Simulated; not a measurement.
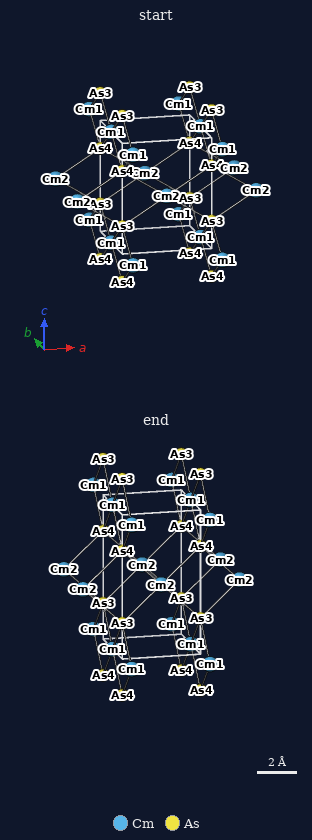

The structure of crystalline CmAs (built on the PtS type) (coarse preliminary run) before (top) and after (bottom) a relaxation, at one scale.

A ball-and-stick model of the cell of the calculation, seen slightly off an axis.

Case: volume 34.219 Å^3/atom.

Method: DFT PBEsol, scalar-relativistic, plane waves, PAW.

Input
```yaml
crystal:
  lattice:
    - [4.7905511201, 0.0, 0.0]
    - [0.0, 4.7905511201, 0.0]
    - [0.0, 0.0, 5.9642473709]
  atoms:
    - { symbol: Cm, position: [0.0, 0.5, 0.0], spin: 7.25 }
    - { symbol: Cm, position: [0.5, 0.0, 0.5], spin: 7.25 }
    - { symbol: As, position: [0.0, 0.0, 0.25] }
    - { symbol: As, position: [0.0, 0.0, 0.75] }
basis:
  ecutwfc: 420
  ecutrho_ratio: 4
kpoints:
  mp_grid: { grid: [4, 4, 4] }
hamiltonian:
  xc: pbesol
scf:
  occupations: { method: gaussian, width: 0.05 }
output:
  forces: true
  stress: true
  eigenvalues: true
  populations: true
magnetization:
  spin_polarized: true
relax:
  f_tol: 0.01
  max_steps: 40
  cell: { stress_tol: 0.1, fix: [volume] }
```

> What changed between the two?

After 10 accepted moves (13 points after the start) the energy has fallen by 106 meV per atom. All forces vanish by symmetry, so only the cell relaxes. Pressure: −0.05 GPa at the start and −2.49 GPa at the end. The line search rejected the trial step at point 11 of the run. The SCF was repeated twice at an unchanged geometry on a basis and grid sized afresh for the cell, which shifted the energy by 18.0 meV per atom at most. No atom moves by more than 0.005 Å relative to the cell. The drawn cell changes at constant volume: a = b 4.791 → 4.198 Å (−12.4 %), c 5.964 → 7.768 Å (+30.2 %). Some distances before and after: As3–As4 2.982 → 3.884 Å, Cm1–As3 2.821 → 2.859 Å. Among the angles between lasting bonds that change: As3–Cm1–As4 63.8° → 85.6°, As3–Cm1–As3 116.2° → 94.4°, Cm1–As3–Cm1 116.2° → 94.4°. The space group stays P4_2/mmc (No. 131). The run may lie on a higher electronic state than the lowest, so the end point isn't shown to be the ground-state structure. The run took of the order of 5 core-minutes on a shared host.
